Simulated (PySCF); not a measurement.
## Electronic structure of C₃H₈NOSi (doublet) in real space

```csv
atom,x (Å),y (Å),z (Å)
C,1.9810,0.1837,0.7026
C,1.1271,-0.9730,0.1889
C,-0.0257,-0.4619,-0.6534
O,-0.0125,-0.5172,-1.8906
Si,-1.4438,0.3849,0.1707
N,-2.7891,0.7193,-0.8337
H,1.3849,0.8518,1.3226
H,2.8126,-0.1911,1.2955
H,2.3813,0.7540,-0.1323
H,1.7357,-1.6319,-0.4332
H,0.7368,-1.5444,1.0344
H,-1.8137,0.3614,1.5715
H,-2.6735,0.5656,-1.8242
H,-3.4019,1.4982,-0.6555
```

Geometry: GFN2-xTB.

All numbers below come from UKS B3LYP, pcH-1 on C H N O Si, non-relativistic, mean-field spin-orbit, GIAO (PySCF).

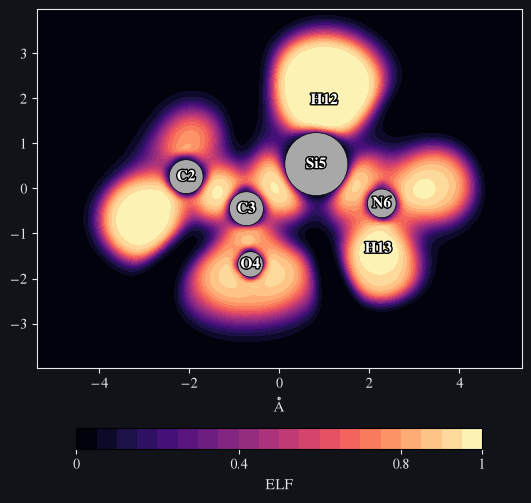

Figure 1. Electron localisation function on the plane of atoms C2, C3 and O4. Grey discs cover the atomic cores.

**Read the bonding off the picture.**

- Atoms in the plane: C, O, Si, N and H.
- C–O (1.24 Å): the ELF peaks at about 0.85 between the atoms; a polar covalent bond.
- C–C (1.52 Å): the ELF peaks at about 0.95 between the atoms; a shared electron pair.
- Si–N (1.71 Å): the ELF peaks at about 0.90 between the atoms; a polar covalent bond.
- C–Si (1.85 Å): the ELF peaks at about 0.95 between the atoms, as expected for a covalent bond.
- N–H (1.01 Å): the ELF climbs to about 1 towards the hydrogen, as it does in any bond to H: an ordinary covalent bond to hydrogen.
- The ELF also peaks beside O4, away from the bonds: non-bonding electrons, paired or unpaired.

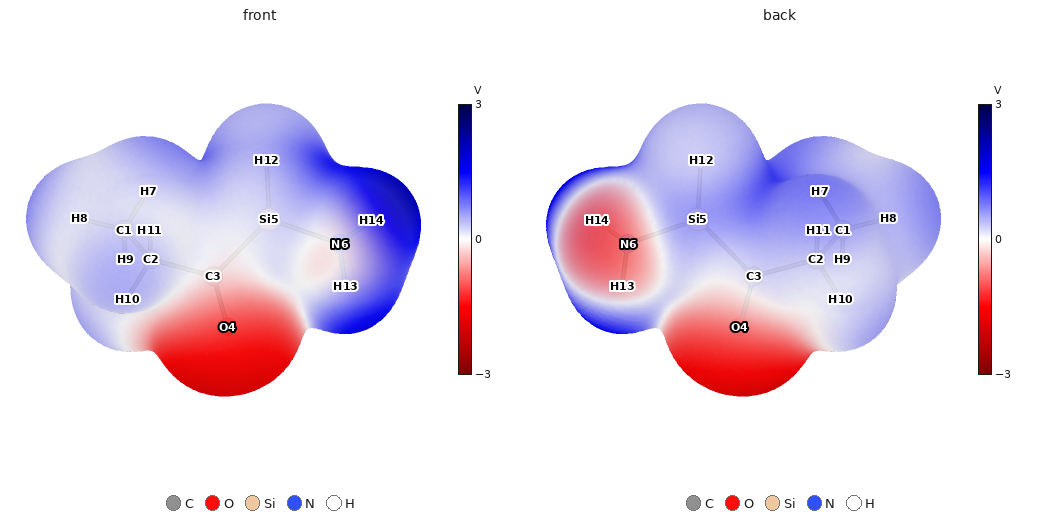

Figure 2. The molecular electrostatic potential painted on the density surface at 0.002 e/bohr³, seen from the front and from behind; red is negative and blue positive.

**Which sites attract a positive test charge, and which a negative one?**

A positive charge is drawn to the negative regions and a negative charge to the positive ones. The most negative region (about −1.9 V) lies over O4, the most positive (about +2.0 V) over H14. O4 is a likely acceptor of a hydrogen bond.

Cost: the PySCF run behind this (14 atoms in its input) took 2.4 min (wall time) on one thread of Intel Xeon at 2.5 GHz, with a peak memory of 0.85 GiB. The host was shared with other jobs, which can slow a run.
